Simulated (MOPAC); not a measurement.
**CH8N2Si (SMILES C[SiH](N)N) at MNDO**

Wanted: a geometry optimisation of CH8N2Si. 

The results are computed with MOPAC 23.2.5.

6 further runs of the same task are left out: 6 set aside as unsound or not needed.

**1. The structure to begin with**

The species is CH8N2Si (12 atoms), meant as a singlet with charge 0. SMILES: `C[SiH](N)N`. All atoms were displaced at random from a relaxed shape. The run starts from this shape.

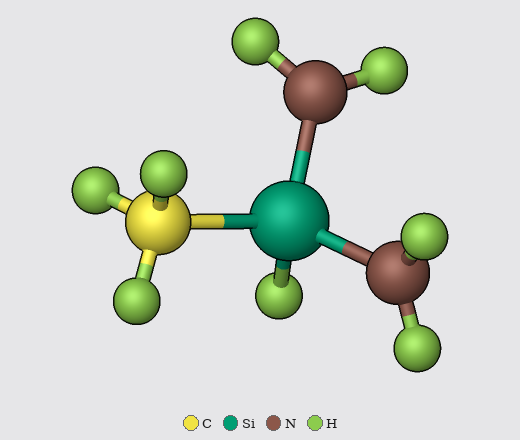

Viewed from a chosen angle; carbon yellow, silicon teal, nitrogen brown, hydrogen green.

**2. A structure relaxation at MNDO**

File job.mop:

```
GNORM=0.05 DISP CYCLES=300 GRADIENTS PRECISE MNDO AUX(PRECISION=9) THREADS=1
CH8N2Si

C     -0.820279 1     1.269325 1    -0.471007 1
Si    -0.132094 1    -0.298887 1     0.316702 1
N      1.342489 1    -0.137458 1     1.203098 1
N      0.126750 1    -1.392343 1    -0.940339 1
H     -0.106909 1     1.676639 1    -1.204890 1
H     -1.001829 1     2.011573 1     0.268506 1
H     -1.751732 1     1.065890 1    -0.968351 1
H     -1.102326 1    -0.736961 1     1.392507 1
H      2.182008 1     0.125342 1     0.718659 1
H      1.344513 1     0.056247 1     2.164644 1
H     -0.475615 1    -1.386613 1    -1.742071 1
H      0.521456 1    -2.327875 1    -0.761990 1
```

On the command line:

```sh
$ mopac job.mop
```

job.out:

```text
MOPAC v23.2.5
MNDO CALCULATION RESULTS

 *  MNDO       - The MNDO Hamiltonian to be used
 *  PRECISE    - TIGHTER CRITERIA TO BE USED
 *  THREADS=1  - MULTI-THREADING NOT USED
 *  CYCLES=    - DO A MAXIMUM OF 300 STEPS
 *  GNORM      - EXIT WHEN GRADIENT NORM DROPS BELOW 0.050
 *  AUX        - OUTPUT AUXILIARY INFORMATION
 *  GRADIENTS  - ALL GRADIENTS TO BE PRINTED
 *  DISP       - PRINT DISPERSION AND HYDROGEN BOND ENERGIES
GNORM=0.05 DISP CYCLES=300 GRADIENTS PRECISE MNDO AUX(PRECISION=9) THREADS=1
 CH8N2Si

   ATOM   CHEMICAL          X               Y               Z
  NUMBER   SYMBOL      (ANGSTROMS)     (ANGSTROMS)     (ANGSTROMS)

     1       C         -0.82027900  *   1.26932500  *  -0.47100700  *
     2      Si         -0.13209400  *  -0.29888700  *   0.31670200  *
     3       N          1.34248900  *  -0.13745800  *   1.20309800  *
     4       N          0.12675000  *  -1.39234300  *  -0.94033900  *
     5       H         -0.10690900  *   1.67663900  *  -1.20489000  *
     6       H         -1.00182900  *   2.01157300  *   0.26850600  *
     7       H         -1.75173200  *   1.06589000  *  -0.96835100  *
     8       H         -1.10232600  *  -0.73696100  *   1.39250700  *
     9       H          2.18200800  *   0.12534200  *   0.71865900  *
    10       H          1.34451300  *   0.05624700  *   2.16464400  *
    11       H         -0.47561500  *  -1.38661300  *  -1.74207100  *
    12       H          0.52145600  *  -2.32787500  *  -0.76199000  *

          CARTESIAN COORDINATES

    NO.       ATOM           X           Y           Z

     1         C         -0.8203      1.2693     -0.4710
     2        Si         -0.1321     -0.2989      0.3167
     3         N          1.3425     -0.1375      1.2031
     4         N          0.1268     -1.3923     -0.9403
     5         H         -0.1069      1.6766     -1.2049
     6         H         -1.0018      2.0116      0.2685
     7         H         -1.7517      1.0659     -0.9684
     8         H         -1.1023     -0.7370      1.3925
     9         H          2.1820      0.1253      0.7187
    10         H          1.3445      0.0562      2.1646
    11         H         -0.4756     -1.3866     -1.7421
    12         H          0.5215     -2.3279     -0.7620

           Empirical Formula: C H8 N2 Si  =    12 atoms

      MOLECULAR POINT GROUP   :   C1

      RHF CALCULATION, NO. OF DOUBLY OCCUPIED LEVELS = 13

          Geometry optimization using EF

          DIAGONAL MATRIX USED AS START HESSIAN

 CYCLE:     1 TIME:   0.004 TIME LEFT:  2.00D  GRAD.:   136.349 HEAT: -44.10901
 CYCLE:     2 TIME:   0.004 TIME LEFT:  2.00D  GRAD.:    75.982 HEAT: -49.41042
 CYCLE:     3 TIME:   0.000 TIME LEFT:  2.00D  GRAD.:    82.730 HEAT: -50.33783
 CYCLE:     4 TIME:   0.004 TIME LEFT:  2.00D  GRAD.:    34.613 HEAT: -51.74657
 CYCLE:     5 TIME:   0.004 TIME LEFT:  2.00D  GRAD.:    36.110 HEAT: -51.88545
 CYCLE:     6 TIME:   0.000 TIME LEFT:  2.00D  GRAD.:    39.576 HEAT: -51.96042
 CYCLE:     7 TIME:   0.000 TIME LEFT:  2.00D  GRAD.:    37.160 HEAT: -52.07163
 CYCLE:     8 TIME:   0.004 TIME LEFT:  2.00D  GRAD.:    36.302 HEAT: -52.13653
 CYCLE:     9 TIME:   0.000 TIME LEFT:  2.00D  GRAD.:    29.032 HEAT: -52.34278
 CYCLE:    10 TIME:   0.004 TIME LEFT:  2.00D  GRAD.:    12.221 HEAT: -52.52909
[... 103 lines of further cycles ...]
 CYCLE:   114 TIME:   0.004 TIME LEFT:  2.00D  GRAD.:     4.800 HEAT: -53.60711
 CYCLE:   115 TIME:   0.000 TIME LEFT:  2.00D  GRAD.:     0.111 HEAT: -53.61551
 CYCLE:   116 TIME:   0.004 TIME LEFT:  2.00D  GRAD.:     0.060 HEAT: -53.61554
 CYCLE:   117 TIME:   0.000 TIME LEFT:  2.00D  GRAD.:     1.452 HEAT: -53.61439
 CYCLE:   118 TIME:   0.004 TIME LEFT:  2.00D  GRAD.:     0.061 HEAT: -53.61559
 CYCLE:   119 TIME:   0.000 TIME LEFT:  2.00D  GRAD.:     0.053 HEAT: -53.61561
 CYCLE:   120 TIME:   0.004 TIME LEFT:  2.00D  GRAD.:     0.271 HEAT: -53.61561
 CYCLE:   121 TIME:   0.000 TIME LEFT:  2.00D  GRAD.:     0.154 HEAT: -53.61563
 CYCLE:   122 TIME:   0.000 TIME LEFT:  2.00D  GRAD.:     0.273 HEAT: -53.61510
 CYCLE:   123 TIME:   0.004 TIME LEFT:  2.00D  GRAD.:     0.035 HEAT: -53.61563

     GRADIENT =  0.03537 IS LESS THAN CUTOFF =  0.05000

 -------------------------------------------------------------------------------
 GNORM=0.05 DISP CYCLES=300 GRADIENTS PRECISE MNDO AUX(PRECISION=9) THREADS=1
 CH8N2Si

     GEOMETRY OPTIMISED USING EIGENVECTOR FOLLOWING (EF).
     SCF FIELD WAS ACHIEVED

                              MNDO CALCULATION

          FINAL HEAT OF FORMATION =        -53.61563 KCAL/MOL =    -224.32779 KJ/MOL

          TOTAL ENERGY            =     -17203.94118 KCAL/MOL = ELECTRONIC ENERGY + CORE-CORE REPULSION
          ENERGY OF ATOMS         =      17150.32555 KCAL/MOL
                              SUM =        -53.61563 KCAL/MOL
          DISPERSION ENERGY       =          0.00000 KCAL/MOL
                              SUM =        -53.61563 KCAL/MOL = FINAL HEAT OF FORMATION

          TOTAL ENERGY            =       -746.03350 EV
          ELECTRONIC ENERGY       =      -2427.51865 EV
          CORE-CORE REPULSION     =       1681.48515 EV
          COSMO AREA              =        116.75 SQUARE ANGSTROMS
          COSMO VOLUME            =        104.75 CUBIC ANGSTROMS

          GRADIENT NORM           =          0.03537          =       0.01021 PER ATOM
          IONIZATION POTENTIAL    =          9.690316 EV
          HOMO LUMO ENERGIES (EV) =         -9.690  2.709
          NO. OF FILLED LEVELS    =         13
          MOLECULAR WEIGHT        =         76.1731         POINT GROUP:  Cs

          MOLECULAR DIMENSIONS (Angstroms)

            Atom       Atom       Distance
            H    10    H     7     4.71840
            H    12    H     6     4.34010
            H     8    H     5     3.06673

          SCF CALCULATIONS        =        129

          WALL-CLOCK TIME         =      0.230 SECONDS
          COMPUTATION TIME        =      0.225 SECONDS

       FINAL  POINT  AND  DERIVATIVES

   PARAMETER     ATOM    TYPE            VALUE        GRADIENT
      1          1  C    CARTESIAN X    -0.779752     -0.000941  KCAL/ANGSTROM
      2          1  C    CARTESIAN Y     1.250079      0.000008  KCAL/ANGSTROM
      3          1  C    CARTESIAN Z    -0.435876      0.000916  KCAL/ANGSTROM
      4          2 Si    CARTESIAN X    -0.199805     -0.001127  KCAL/ANGSTROM
      5          2 Si    CARTESIAN Y    -0.277009     -0.001211  KCAL/ANGSTROM
      6          2 Si    CARTESIAN Z     0.339457     -0.000077  KCAL/ANGSTROM
      7          3  N    CARTESIAN X     1.302434      0.017162  KCAL/ANGSTROM
      8          3  N    CARTESIAN Y     0.008872      0.001410  KCAL/ANGSTROM
      9          3  N    CARTESIAN Z     1.128998     -0.001195  KCAL/ANGSTROM
     10          4  N    CARTESIAN X     0.024477      0.003301  KCAL/ANGSTROM
     11          4  N    CARTESIAN Y    -1.488075      0.000937  KCAL/ANGSTROM
     12          4  N    CARTESIAN Z    -0.862646     -0.006699  KCAL/ANGSTROM
     13          5  H    CARTESIAN X    -0.076228      0.003432  KCAL/ANGSTROM
     14          5  H    CARTESIAN Y     1.655161      0.000423  KCAL/ANGSTROM
     15          5  H    CARTESIAN Z    -1.188425     -0.000037  KCAL/ANGSTROM
     16          6  H    CARTESIAN X    -0.940604     -0.003492  KCAL/ANGSTROM
     17          6  H    CARTESIAN Y     2.049810     -0.001490  KCAL/ANGSTROM
     18          6  H    CARTESIAN Z     0.312870     -0.000218  KCAL/ANGSTROM
     19          7  H    CARTESIAN X    -1.747689      0.002219  KCAL/ANGSTROM
     20          7  H    CARTESIAN Y     1.100878      0.000299  KCAL/ANGSTROM
     21          7  H    CARTESIAN Z    -0.952491     -0.000009  KCAL/ANGSTROM
     22          8  H    CARTESIAN X    -1.085347     -0.000472  KCAL/ANGSTROM
     23          8  H    CARTESIAN Y    -0.776501      0.001052  KCAL/ANGSTROM
     24          8  H    CARTESIAN Z     1.282650      0.000913  KCAL/ANGSTROM
     25          9  H    CARTESIAN X     2.013526     -0.014274  KCAL/ANGSTROM
     26          9  H    CARTESIAN Y     0.594362     -0.012246  KCAL/ANGSTROM
     27          9  H    CARTESIAN Z     0.770835      0.011033  KCAL/ANGSTROM
     28         10  H    CARTESIAN X     1.684522     -0.001411  KCAL/ANGSTROM
     29         10  H    CARTESIAN Y    -0.616608      0.011247  KCAL/ANGSTROM
     30         10  H    CARTESIAN Z     1.792218     -0.011813  KCAL/ANGSTROM
     31         11  H    CARTESIAN X     0.394172     -0.003285  KCAL/ANGSTROM
     32         11  H    CARTESIAN Y    -1.312948     -0.003372  KCAL/ANGSTROM
     33         11  H    CARTESIAN Z    -1.762337      0.008933  KCAL/ANGSTROM
     34         12  H    CARTESIAN X     0.115321     -0.001112  KCAL/ANGSTROM
     35         12  H    CARTESIAN Y    -2.447588      0.002941  KCAL/ANGSTROM
     36         12  H    CARTESIAN Z    -0.643088     -0.001747  KCAL/ANGSTROM

   ATOM   CHEMICAL          X               Y               Z
  NUMBER   SYMBOL      (ANGSTROMS)     (ANGSTROMS)     (ANGSTROMS)

     1       C         -0.77975195  *   1.25007896  *  -0.43587637  *
     2      Si         -0.19980537  *  -0.27700853  *   0.33945671  *
     3       N          1.30243414  *   0.00887234  *   1.12899770  *
     4       N          0.02447717  *  -1.48807517  *  -0.86264618  *
     5       H         -0.07622831  *   1.65516118  *  -1.18842467  *
     6       H         -0.94060370  *   2.04980982  *   0.31286957  *
     7       H         -1.74768857  *   1.10087836  *  -0.95249145  *
     8       H         -1.08534681  *  -0.77650127  *   1.28264972  *
     9       H          2.01352572  *   0.59436203  *   0.77083458  *
    10       H          1.68452230  *  -0.61660764  *   1.79221840  *
    11       H          0.39417169  *  -1.31294765  *  -1.76233699  *
    12       H          0.11532073  *  -2.44758798  *  -0.64308808  *

                             CARTESIAN COORDINATES

   1    C       -0.779751951     1.250078957    -0.435876365
   2   Si       -0.199805369    -0.277008532     0.339456712
   3    N        1.302434137     0.008872340     1.128997696
   4    N        0.024477167    -1.488075168    -0.862646185
   5    H       -0.076228311     1.655161184    -1.188424668
   6    H       -0.940603704     2.049809818     0.312869575
   7    H       -1.747688573     1.100878363    -0.952491455
   8    H       -1.085346809    -0.776501267     1.282649722
   9    H        2.013525721     0.594362032     0.770834584
  10    H        1.684522303    -0.616607639     1.792218396
  11    H        0.394171687    -1.312947651    -1.762336988
  12    H        0.115320729    -2.447587984    -0.643088081

           Empirical Formula: C H8 N2 Si  =    12 atoms

      MOLECULAR POINT GROUP   :   Cs

                  EIGENVALUES
 -34.58160 -31.01625 -29.78708 -17.50097 -16.82075 -16.57365 -15.11226 -14.04937
 -13.60861 -12.96888 -11.42688 -10.15628  -9.69032   2.70947   2.94088   3.15135
   3.23596   4.30315   4.32999   6.03952   6.30536   6.42070   6.79714   7.05324

              NET ATOMIC CHARGES AND DIPOLE CONTRIBUTIONS

  ATOM NO.   TYPE          CHARGE      No. of ELECS.   s-Pop       p-Pop
    1          C          -0.337459        4.3375     1.26268     3.07478
    2         Si           1.574888        2.4251     0.92737     1.49775
    3          N          -0.723529        5.7235     1.53958     4.18395
    4          N          -0.723347        5.7233     1.53974     4.18361
    5          H           0.002123        0.9979     0.99788
    6          H           0.006017        0.9940     0.99398
    7          H           0.006096        0.9939     0.99390
    8          H          -0.330109        1.3301     1.33011
    9          H           0.131142        0.8689     0.86886
   10          H           0.131580        0.8684     0.86842
   11          H           0.131074        0.8689     0.86893
   12          H           0.131524        0.8685     0.86848
 DIPOLE           X         Y         Z       TOTAL
 POINT-CHG.    -0.563    -0.031     0.386     0.683
 HYBRID         1.232    -0.249    -0.600     1.393
 SUM            0.669    -0.280    -0.214     0.756

          ATOMIC ORBITAL ELECTRON POPULATIONS

     Atom    s        px        py        pz
    1  C   1.26268   0.97362   1.11537   0.98580
    2 Si   0.92737   0.49750   0.51608   0.48417
    3  N   1.53958   1.25920   1.43901   1.48574
    4  N   1.53974   1.84743   1.13340   1.20278
    5  H   0.99788
    6  H   0.99398
    7  H   0.99390
    8  H   1.33011
    9  H   0.86886
   10  H   0.86842
   11  H   0.86893
   12  H   0.86848

 *                    *
 * JOB ENDED NORMALLY *
 *                    *

 TOTAL JOB TIME:             0.23 SECONDS

 == MOPAC DONE ==
```

It took 0.26 s on 1 thread of Arm Neoverse V1, shared host.

Steps, from the record of the run:

| step | energy from the first frame kept (eV) | largest force (eV/Å) |
| --- | --- | --- |
| 0 | 0.0000 | 2.7939 |
| 5 | -0.3405 | 0.9571 |
| 10 | -0.3663 | 0.3196 |
| 15 | -0.3817 | 0.1362 |
| 20 | -0.3879 | 0.0856 |
| 25 | -0.3930 | 0.0763 |
| 30 | -0.3963 | 0.0601 |
| 35 | -0.3979 | 0.0441 |
| 40 | -0.4006 | 0.0736 |
| 45 | -0.4054 | 0.0784 |
| 50 | -0.4074 | 0.1240 |
| 55 | -0.4089 | 0.0410 |
| 60 | -0.4096 | 0.0325 |
| 65 | -0.4099 | 0.0139 |
| 70 | -0.4101 | 0.0841 |
| 75 | -0.4104 | 0.0754 |
| 80 | -0.4112 | 0.0445 |
| 85 | -0.4115 | 0.0349 |
| 90 | -0.4120 | 0.0130 |
| 95 | -0.4120 | 0.0117 |
| 100 | -0.4122 | 0.0146 |
| 105 | -0.4122 | 0.0044 |
| 110 | -0.4122 | 0.0301 |
| 115 | -0.4122 | 0.0018 |
| 120 | -0.4122 | 0.0041 |
| 122 | -0.4122 | 0.0009 |

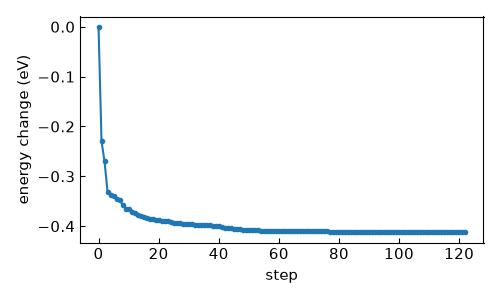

Energy along the run.

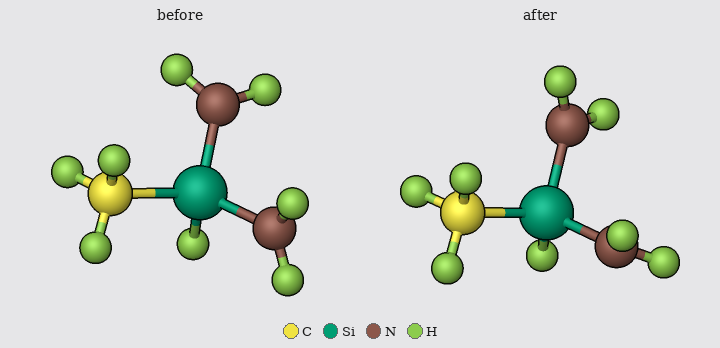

Before and after, at one scale.

After the run. Bond lengths: C1–Si2 1.808 Å, Si2–N3 1.721 Å, Si2–N4 1.721 Å, C1–H5 1.107 Å, C1–H6 1.107 Å, C1–H7 1.107 Å, Si2–H8 1.387 Å, N3–H9 0.988 Å, N3–H10 0.988 Å, N4–H11 0.988 Å, N4–H12 0.988 Å. Some angles: C1–Si2–N3 109.7°, C1–Si2–N4 109.7°, N3–Si2–N4 108.9°, C1–Si2–H8 113.0°, N3–Si2–H8 107.8°, N4–Si2–H8 107.7°, Si2–C1–H5 113.4°, Si2–C1–H6 111.5°, Si2–C1–H7 111.5°, Si2–N3–H9 124.1°.

**3. Results**

At MNDO:

```
               quantity           value
total energy at the end    -27.41623 Eh
          dipole moment          0.76 D
            HOMO energy        -9.69 eV
            LUMO energy         2.71 eV
          HOMO–LUMO gap        12.40 eV
      heat of formation  -53.6 kcal/mol
```

What this shows: At the final geometry: Bond lengths: C1–Si2 1.808 Å, Si2–N3 1.721 Å, Si2–N4 1.721 Å, C1–H5 1.107 Å, C1–H6 1.107 Å, C1–H7 1.107 Å, Si2–H8 1.387 Å, N3–H9 0.988 Å, N3–H10 0.988 Å, N4–H11 0.988 Å, N4–H12 0.988 Å. Some angles: C1–Si2–N3 109.7°, C1–Si2–N4 109.7°, N3–Si2–N4 108.9°, C1–Si2–H8 113.0°, N3–Si2–H8 107.8°, N4–Si2–H8 107.7°, Si2–C1–H5 113.4°, Si2–C1–H6 111.5°, Si2–C1–H7 111.5°, Si2–N3–H9 124.1°. The optimisation took 122 steps and changed the energy by -0.412 eV.
